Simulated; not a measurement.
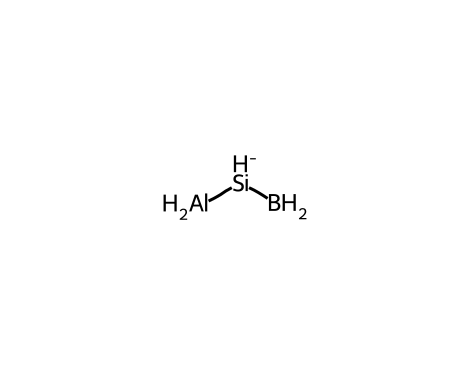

Figure made from data computed with an electronic-structure code.

2D structure. State: charge −1, singlet.

Question: Give its SMILES.

Answer: B[SiH-][AlH2]

Question: What is the molecular formula?

Answer: AlBH5Si, charge -1.

Question: An optimisation with PBE0-D4/def2-TZVPD gave a structure of which point group?

Answer: Cs.

Timing: the PBE0-D4/def2-TZVPD relaxation behind this (8 atoms in its input) took 49 s on 2 threads of Arm Neoverse V2. The host was shared, and the program was a development build.
